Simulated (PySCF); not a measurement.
**Atomic calculation, with input and output: Ba⁺**

Ba⁺, configuration 1s2 2s2 2p6 3s2 3p6 3d10 4s2 4p6 4d10 5s2 5p6 6p1, multiplicity 2. Computed at this level: unrestricted B3LYP, aug-cc-pVDZ-X2C, spin-free X2C-1e, Gaussian nucleus (PySCF).

**Input**
```python
from pyscf import gto, scf, dft, mp, cc
import basis_set_exchange as bse
mol = gto.M(atom="Ba 0 0 0", charge=1, spin=1, symmetry="D2h",
            basis=gto.basis.parse(bse.get_basis("aug-cc-pVDZ-X2C", elements=["Ba"], fmt="nwchem")),
            nucmod="G")
mf = dft.UKS(mol, xc="B3LYP").sfx2c1e()
mf.irrep_nelec = {'Ag': (9, 9), 'B1g': (2, 2), 'B2g': (2, 2), 'B3g': (2, 2), 'B1u': (4, 4), 'B2u': (5, 4), 'B3u': (4, 4)}
mf.kernel()
```

The script is an equivalent of what the driver set up; the driver started from orbitals of its own, so the log can be shorter than this script's would be, and it computed the properties (radii, ⟨L²⟩, response) afterwards. It held the occupations shell by shell, which the script's counts by irreducible representation don't always enforce.

**Output (extracts)**
```
damping factor = 0
level_shift factor = 0
DIIS = <class 'pyscf.scf.diis.CDIIS'>
diis_start_cycle = 1
diis_space = 10
diis_damp = 0
SCF conv_tol = 1e-09
SCF conv_tol_grad = None
number electrons alpha = 28  beta = 27
XC functionals = B3LYP
    P. J. Stephens, F. J. Devlin, C. F. Chabalowski, and M. J. Frisch.,  J. Phys. Chem. 98, 11623 (1994)
cycle= 1 E= -8134.55978730896  delta_E= -0.00168  |g|= 0.00349  |ddm|= 2.25
cycle= 2 E= -8134.55983248155  delta_E= -4.52e-05  |g|= 0.000593  |ddm|= 0.48
cycle= 3 E= -8134.55983429666  delta_E= -1.82e-06  |g|= 9.6e-05  |ddm|= 0.117
cycle= 4 E= -8134.55983431836  delta_E= -2.17e-08  |g|= 1.78e-06  |ddm|= 0.0125
cycle= 5 E= -8134.55983431838  delta_E= -2.18e-11  |g|= 8.69e-08  |ddm|= 0.000252
converged SCF energy = -8134.55983431838  <S^2> = 0.750004  2S+1 = 2.000004
```

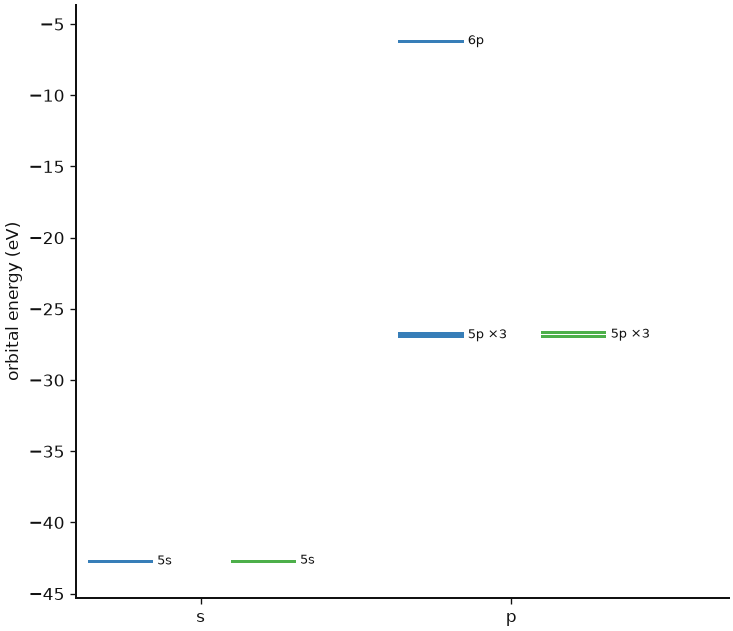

Fig. 1: Orbital energies of the mean field, from the top down to −42.7 eV, by angular momentum, α spin at the left of each column and β at the right; ×n counts the orbitals under one label. Empty levels that the record names by l alone aren't drawn. The highest filled orbital is 6p α at −6.18 eV, the lowest empty one s α at −7.82 eV.

**Key numbers**

| quantity | value |
| --- | --- |
| outcome | converged |
| total energy | −8134.5598 hartree |
| ⟨S²⟩ | 0.750 |
| ⟨L²⟩ | 2.00 |
| SCF iterations | 5 |
| hardware | 1 CPU thread, shared host |
| CPU time | 1.1 s (integrals apart) |

**Notes**

The driver held the occupations shell by shell, and empty s and d levels lie below the filled 6p. This is not the ground configuration of the species.
